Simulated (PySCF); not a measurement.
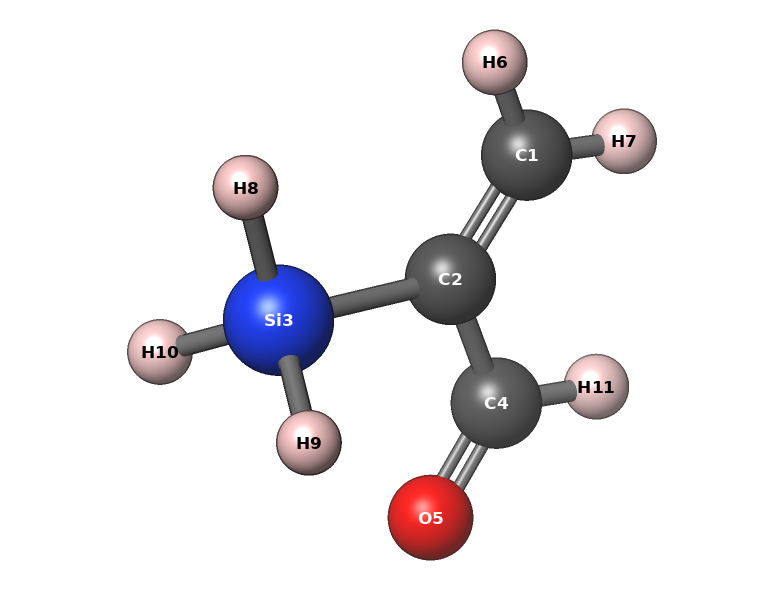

Computed geometry: GFN2-xTB optimisation. No frequency run is at hand to confirm it as a minimum. Method: B3LYP/pcJ-1 indirect spin-spin coupling, non-relativistic, gas phase (PySCF 2.14.0). Isotopes: 13C, 1H, 17O, 29Si.

Give the spin–spin coupling constants of these pairs, with the number of bonds between them: C2/Si3, Si3/H10, Si3/H8, Si3/H9, C1/Si3, Si3/C4, Si3/H7, Si3/O5.

```
    pair  bonds apart  J (Hz)
 C2, Si3            1   −60.9
Si3, H10            1  −232.4
 Si3, H8            1  −199.4
 Si3, H9            1  −232.6
 C1, Si3            2    −4.2
 Si3, C4            2    −2.6
 Si3, H7            3   −16.4
 Si3, O5            3     2.6
```

The geometry is semi-empirical. Around Si such bond lengths and angles can be off by a tenth of an ångström or more and by several degrees, and values that hang on the shape move with them.

The B3LYP/pcJ-1 indirect spin-spin coupling run behind this (11 atoms in its input) needed 24 s (wall time) on one thread of Arm Neoverse V1, with a peak memory of 0.81 GiB. The host was shared with other jobs.
